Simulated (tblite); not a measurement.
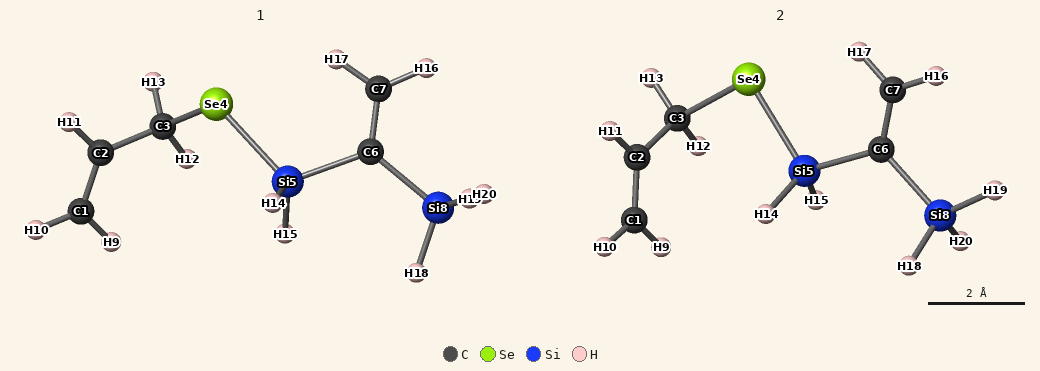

Two geometries of C5H12SeSi2, drawn at one scale. One is the start of a relaxation, the other its converged end. Style: ball-and-stick. Shown at a tilt.

These are results of tblite, GFN2-xTB geometry optimisation, gas phase, not measurements. 

**Which of the two is the end point?**

Structure 2 is the relaxed one. Over 227 geometry steps the energy falls by 40.1 kJ/mol. The largest move after the best rigid fit is that of H14, 1.53 Å. By element the largest moves are H 1.53 Å, C 0.91 Å, Se 0.91 Å, Si 0.89 Å. Near-neighbour distances that change, for instance: C3–Se4 1.938 → 1.987 Å, C6–Si8 1.848 → 1.888 Å, Si5–C6 1.852 → 1.884 Å, C2–H11 1.113 → 1.083 Å. Bond angles that change, for instance: C3–Se4–Si5 113.0° → 96.9°, H16–C7–H17 121.5° → 115.2°, C6–Si5–H14 106.5° → 111.7°. Among other motions, groups turn about C6–Si8 by about 65°, Se4–Si5 by about 50°, C3–Se4 by about 25°.

The GFN2-xTB geometry optimisation behind this (20 atoms in its input) took 2 s (wall time) on one thread of Arm Neoverse V2, with a peak memory of 0.18 GiB. The host was shared with other jobs, which can slow a run.
